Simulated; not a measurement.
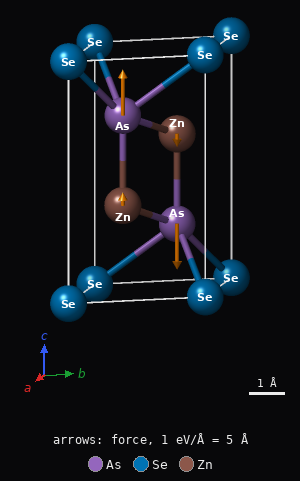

Starting geometry of a crystal of Zn2As2Se (a generated structure, set up in P-3m1) with the computed forces as orange arrows. A ball-and-stick model of the cell of the calculation, seen slightly off an axis.

The start is a swapped structure.

Theory: DFT, PAW plane waves, r2SCAN.

The input:
```yaml
crystal:
  lattice:
    - [4.186743, 0.0, 0.0]
    - [-2.093371, 3.625828, 0.0]
    - [0.0, 0.0, 7.051674]
  atoms:
    - { symbol: As, position: [0.3333, 0.6667, 0.2583] }
    - { symbol: As, position: [0.6667, 0.3333, 0.7417] }
    - { symbol: Se, position: [0.0, 0.0, 0.0] }
    - { symbol: Zn, position: [0.3333, 0.6667, 0.6303] }
    - { symbol: Zn, position: [0.6667, 0.3333, 0.3697] }
  symmetry: { tolerance: 0.0003 }
kpoints:
  mp_grid: { grid: [8, 8, 5], shift: [0, 0, 0] }
magnetization:
  spin_polarized: false
scf:
  occupations: { method: fermi_dirac, width: 0.0943 }
  lower_state_search: "off"
hamiltonian:
  pseudopotentials: { kind: paw }
  xc: r2scan
basis:
  ecutwfc: 500
  fft_grid_basis: typed
relax:
  max_steps: 80
  cell: { p_target: 0.0 }
output:
  forces: true
  stress: true
  eigenvalues: true
  bader: true
  populations: true
  elf: true
  write_potential: true
  volumetric_format: npy
  dos:
    e_range: [-12, 8]
    de: 0.05
    projected: { site_lists: { As: [As], Se: [Se], Zn: [Zn] } }
checkpoint:
  read: saved_state
```

Run as
```bash
dft run input.yaml --threads 2 --pin off --max-ram 3584MiB --backend cpu --events-out ev --progress --plain --runs-dir out
```

Q: What follows when this structure is relaxed?

A: It isn't relaxed: the largest force vector, on As atoms, is 0.27 eV/Å. The final displacements follow the starting forces only in part (cosine between the two patterns 0.81). Over 5 accepted moves (6 points after the start) the energy falls by 34.2 meV per atom. The largest force component goes from 0.27 to 0.0092 eV/Å. Pressure: −3.06 GPa at the start and −0.01 GPa at the end. At 1 point the geometry stayed and the basis and grid were re-selected for the new cell (energy shift of 0.2 meV per atom at most each time). The largest moves relative to the cell, 0.17 Å, are those of Zn4 and Zn5. Zn4 goes along −c. Largest moves by element: Zn 0.17 Å, As 0.13 Å. Se stays in place. The drawn cell changes as follows: a = b 4.187 → 4.019 Å (−4.0 %), c 7.052 → 7.090 Å (+0.5 %); the volume changes by −7.4 %. Near-neighbour distances that change, for instance: As1–Se3 3.027 → 2.875 Å, As1–Zn5 2.542 → 2.565 Å, As1–Zn4 2.623 → 2.600 Å. Bond angles that change, for instance: As1–Zn5–As1 110.9° → 103.1°, Zn5–As1–Zn5 110.9° → 103.1°, As1–Zn5–As2 108.0° → 115.3°. The space group stays P-3m1 (No. 164).

Run time: the run behind this (5 atoms in its input) needed 2 min of wall time on 2 threads of Arm Neoverse V2. The host was shared, and the program was a development build.
